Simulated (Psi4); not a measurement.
Run report: B₂, field calculation

System: B₂, multiplicity 3.
Method: wB97X/6-31G*, UKS, in an applied electric field, ddPCM solvent acetonitrile (Psi4 1.11).

The geometry comes from this level: GFN2-xTB.

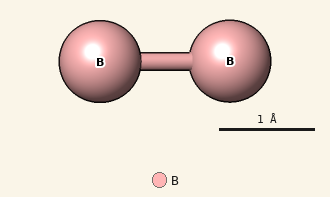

**Figure 1.** The structure (ball-and-stick view, seen at a tilt).

**The input (b2.py)**
```python
import psi4

psi4.set_memory('1600 MB')
psi4.set_num_threads(1)
psi4.set_output_file('output.dat', False)

with open('b2.xyz') as f:
    atoms = ''.join(f.readlines()[2:])
geom = psi4.geometry('0 3\n' + atoms + 'symmetry c1\nno_reorient\nno_com')

psi4.set_options({
    'basis': '6-31G*',
    'reference': 'uks',
    'scf_type': 'mem_df',
    'perturb_h': True,
    'perturb_with': 'dipole',
    'perturb_dipole': [0.0, 0.0, 0.01],
    'ddx': True,
    'ddx_model': 'pcm',
    'ddx_solvent': 'acetonitrile',
    'ddx_radii_set': 'uff',
})

energy_value, wavefunction = psi4.energy('wb97x', molecule=geom, return_wfn=True)
print('E =', round(energy_value, 9))
```

**File b2.xyz**
```
2
B2
B      0.000000     0.000000     0.000000
B      0.000000     0.000000     1.405120
```

Command:
```bash
python b2.py
```

**Output**
```
Psi4 1.11 release

  PCM or DDX continuum solvation does not make use of molecular symmetry: further calculations in C1 point group.

   => Loading Basis Set <=

    Name: 6-31G*
    Role: ORBITAL
    Keyword: BASIS

         ---------------------------------------------------------
                                   SCF
                              UKS Reference
                        1 Threads,   1525 MiB Core
         ---------------------------------------------------------

  ==> Geometry <==

    Molecular point group: c1
    Full point group: C_inf_v

    Geometry (in Angstrom), charge = 0, multiplicity = 3:

       Center              X                  Y                   Z               Mass
    ------------   -----------------  -----------------  -----------------  -----------------
         B            0.000000000000     0.000000000000     0.000000000000    11.009305360000
         B            0.000000000000     0.000000000000     1.405120000000    11.009305360000

  Running in c1 symmetry.

  Rotational constants: A = ************  B =      0.77555  C =      0.77555 [cm^-1]
  Rotational constants: A = ************  B =  23250.40117  C =  23250.40117 [MHz]
  Nuclear repulsion =    9.547925059520486

  Charge       = 0
  Multiplicity = 3
  Electrons    = 10
  Nalpha       = 6
  Nbeta        = 4

  ==> Algorithm <==

  SCF Algorithm Type is MEM_DF.
  DIIS enabled.
  MOM disabled.
  Fractional occupation disabled.
  Guess Type is SAD.
  Energy threshold   = 1.00e-06
  Density threshold  = 1.00e-06
  Integral threshold = 1.00e-12

  ==> Primary Basis <==

  Basis Set: 6-31G*
    Blend: 6-31G*
    Number of shells: 12
    Number of basis functions: 30
    Number of Cartesian functions: 30
    Spherical Harmonics?: false
    Max angular momentum: 2

  ==> DFT Potential <==

   => LibXC <=

    Version 7.1.2

   => Composite Functional: WB97X <=

    wB97X Hyb-GGA Exchange-Correlation Functional

    Deriv               =              1
    GGA                 =           TRUE
    Meta                =          FALSE

    Exchange Hybrid     =           TRUE
    MP2 Hybrid          =          FALSE

   => Exchange-Correlation Functionals <=

    1.0000   wB97X range-separated functional

   => Exact (HF) Exchange <=

    0.8423            HF,LR [omega = 0.3000]
    0.1577               HF

   => LibXC Density Thresholds  <==

    XC_HYB_GGA_XC_WB97X:  1.00E-14

   => Molecular Quadrature <=

    Radial Scheme          =       TREUTLER
    Pruning Scheme         =           NONE
    Nuclear Scheme         =       TREUTLER

    Blocking Scheme        =         OCTREE
    BS radius alpha        =              1
    Pruning alpha          =              1
    Radial Points          =             75
    Spherical Points       =            302
    Total Points           =          41792
    Total Blocks           =            378
    Max Points             =            254
    Max Functions          =             30
    Weights Tolerance      =       1.00E-15

   => Loading Basis Set <=

    Name: (6-31G* AUX)
    Role: JKFIT
    Keyword: DF_BASIS_SCF

  +----------------------------------------------------------------+
  |                                                                |
  |                        888      888 Y8b    d8Y                 |
  |                        888      888  Y8b  d8Y                  |
  |                        888      888   Y8888Y                   |
  |                    .d88888  .d88888    Y88Y                    |
  |                   d88  888 d88  888    d88b                    |
  |                   888  888 888  888   d8888b                   |
  |                   Y88b 888 Y88b 888  d8Y  Y8b                  |
  |                     Y88888   Y88888 d8Y    Y8b                 |
  |                                                                |
  |                              |
  |                         Version: 0.7.0                         |
  |                                                                |
  +----------------------------------------------------------------+
    enable_fmm              = True
    eta                     = 0.1
    fmm_local_lmax          = 6
    fmm_multipole_lmax      = 9
    incore                  = False
    jacobi_n_diis           = 20
    lmax                    = 9
    logfile                 =
    maxiter                 = 100
    n_lebedev               = 302
    n_proc                  = 1
    shift                   = 0.0
    solvent_kappa           = 0.0
    solvent_epsilon         = 35.688
    solvent_epsilon_optical = 1.806
    tol                     = 1e-08

    DDX numerical integration setup:

    dft_block_scheme     = ATOMIC
    dft_nuclear_scheme   = BECKE
    dft_pruning_scheme   = ROBUST
    dft_radial_points    = 35
    dft_radial_scheme    = BECKE
    dft_spherical_points = 110

    Cavity sphere setup (in Angstrom):

    Charge       X            Y            Z          Radius
    ------   ----------   ----------   ----------   ----------
      5.00     0.000000     0.000000     0.000000     2.245650
      5.00     0.000000     0.000000     1.405120     2.245650

    Cavity sphere setup (in Bohr):

    Charge       X            Y            Z          Radius
    ------   ----------   ----------   ----------   ----------
      5.00     0.000000     0.000000     0.000000     4.243663
      5.00     0.000000     0.000000     2.655292     4.243663

  ==> Integral Setup <==

  DFHelper Memory: AOs need 0.004 GiB; user supplied 1.082 GiB.
  SCF_SUBTYPE=INCORE selected. In-core MEM_DF algorithm will be used.
  Using in-core AOs.

  ==> MemDFJK: Density-Fitted J/K Matrices <==

    J tasked:                   Yes
    K tasked:                   Yes
    wK tasked:                  Yes
    Omega:                3.000E-01
    Memory [MiB]:              1107
    Algorithm:                 Core
    Schwarz Cutoff:           1E-12
    Mask sparsity (%):       0.0000
    Fitting Condition:        1E-10

   => Auxiliary Basis Set <=

  Basis Set: (6-31G* AUX)
    Blend: CC-PVDZ-JKFIT
    Number of shells: 48
    Number of basis functions: 162
    Number of Cartesian functions: 162
    Spherical Harmonics?: false
    Max angular momentum: 3

  Cached 100.0% of DFT collocation blocks in 0.036 [GiB].

  Perturbing V by 0.010000 mu(z).
  Minimum eigenvalue in the overlap matrix is 5.1763607845E-03.
  Reciprocal condition number of the overlap matrix is 9.4709659815E-04.
    Using symmetric orthogonalization.

  ==> Pre-Iterations <==

  SCF Guess: Superposition of Atomic Densities via on-the-fly atomic UHF (no occupation information).

   -------------------------
    Irrep   Nso     Nmo
   -------------------------
     A         30      30
   -------------------------
    Total      30      30
   -------------------------

  ==> Iterations <==

                           Total Energy        Delta E     RMS |[F,P]|

   @DF-UKS iter SAD:   -48.65444342314311   -4.86544e+01   0.00000e+00
   @DF-UKS iter   1:   -49.26937964309915   -6.14936e-01   8.04042e-03 ADIIS/DIIS
   @DF-UKS iter   2:   -49.31242075892711   -4.30411e-02   3.54667e-03 ADIIS/DIIS
   @DF-UKS iter   3:   -49.31967152104138   -7.25076e-03   8.80355e-04 ADIIS/DIIS
   @DF-UKS iter   4:   -49.32039290445554   -7.21383e-04   3.47162e-04 ADIIS/DIIS
   @DF-UKS iter   5:   -49.32063461437892   -2.41710e-04   1.02661e-04 ADIIS/DIIS
   @DF-UKS iter   6:   -49.32067850993010   -4.38956e-05   7.40623e-05 DIIS
   @DF-UKS iter   7:   -49.32071760482299   -3.90949e-05   5.40354e-05 DIIS
   @DF-UKS iter   8:   -49.32074940149877   -3.17967e-05   3.52758e-05 DIIS
   @DF-UKS iter   9:   -49.32077006169342   -2.06602e-05   6.61798e-06 DIIS
   @DF-UKS iter  10:   -49.32077034956821   -2.87875e-07   3.09355e-06 DIIS
   @DF-UKS iter  11:   -49.32077040832097   -5.87528e-08   1.85502e-06 DIIS
   @DF-UKS iter  12:   -49.32077043619458   -2.78736e-08   5.49264e-07 DIIS
  Energy and wave function converged.

  ==> Post-Iterations <==

   Electrons on quadrature grid:
      Nalpha   =    5.9999996695 ; deviation = -3.305e-07
      Nbeta    =    3.9999996972 ; deviation = -3.028e-07
      Ntotal   =    9.9999993667 ; deviation = -6.333e-07

   @Spin Contamination Metric:   1.258711074E-02
   @S^2 Expected:                2.000000000E+00
   @S^2 Observed:                2.012587111E+00
   @S   Expected:                1.000000000E+00
   @S   Observed:                1.000000000E+00

    Orbital Energies [Eh]
    ---------------------

    Alpha Occupied:

       1A     -6.952138     2A     -6.910942     3A     -0.676157
       4A     -0.404161     5A     -0.362222     6A     -0.337829

    Alpha Virtual:

       7A     -0.084183     8A      0.092860     9A      0.107157
      10A      0.337551    11A      0.444365    12A      0.470945
      13A      0.475445    14A      0.516197    15A      0.586164
      16A      0.592833    17A      0.643866    18A      1.011094
      19A      1.189620    20A      1.203674    21A      1.204193
      22A      1.210574    23A      1.500953    24A      1.501834
      25A      1.703529    26A      1.942669    27A      1.962833
      28A      2.369821    29A      3.481513    30A      3.497720

    Beta Occupied:

       1A     -6.946448     2A     -6.903208     3A     -0.619844
       4A     -0.307349

    Beta Virtual:

       5A     -0.127837     6A     -0.055299     7A     -0.050858
       8A      0.137683     9A      0.145914    10A      0.331891
      11A      0.433850    12A      0.481856    13A      0.492100
      14A      0.534405    15A      0.608348    16A      0.623429
      17A      0.655372    18A      1.026139    19A      1.230993
      20A      1.264026    21A      1.264996    22A      1.277668
      23A      1.558029    24A      1.577043    25A      1.722069
      26A      1.971255    27A      2.016023    28A      2.362634
      29A      3.522418    30A      3.566665

    Final Occupation by Irrep:
              A
    DOCC [     4 ]
    SOCC [     2 ]
    NA   [     6 ]
    NB   [     4 ]

  @DF-UKS Final Energy:   -49.32077043619458

   => Energetics <=

    Nuclear Repulsion Energy =              9.5479250595204856
    One-Electron Energy =                 -83.7057153912563194
    Two-Electron Energy =                  30.3021188938941322
    DFT Exchange-Correlation Energy =      -5.4576304183960920
    Empirical Dispersion Energy =           0.0000000000000000
    VV10 Nonlocal Energy =                  0.0000000000000000
    DD Solvation Energy =                 -0.0074685799567805
    Total Energy =                        -49.3207704361945787

  UHF NO Occupations:
  HONO-2 :    4  A 1.9962348
  HONO-1 :    5  A 1.0000000
  HONO-0 :    6  A 1.0000000
  LUNO+0 :    7  A 0.0037652
  LUNO+1 :    8  A 0.0025357
  LUNO+2 :    9  A 0.0000021
  LUNO+3 :   10  A 0.0000008

Computation Completed

Properties will be evaluated at   0.000000,   0.000000,   0.000000 [a0]

Properties computed using the SCF density matrix

 Multipole Moments:

 ------------------------------------------------------------------------------------
     Multipole            Electronic (a.u.)      Nuclear  (a.u.)        Total (a.u.)
 ------------------------------------------------------------------------------------

 L = 1.  Multiply by 2.5417464519 to convert [e a0] to [Debye]
 Dipole X            :          0.0000000            0.0000000            0.0000000
 Dipole Y            :         -0.0000000            0.0000000           -0.0000000
 Dipole Z            :        -14.3404247           13.2764599           -1.0639648
 Magnitude           :                                                    1.0639648

 ------------------------------------------------------------------------------------

	total time  =          3 seconds =       0.05 minutes
```

**Standard output**
```
E = -49.320770436
```

**Key numbers**

- outcome: converged
- total energy: −49.320770 hartree
- solvation energy: −0.007469 hartree
- basis functions: 30
- ⟨S²⟩: 2.013
- dipole moment: 2.70 D
- hardware: 1 thread of Intel Xeon @ 2.50GHz (Skylake/Cascade Lake), 16 GiB of memory available, shared host
- wall time: 4.2 s
- peak memory: 0.24 GiB
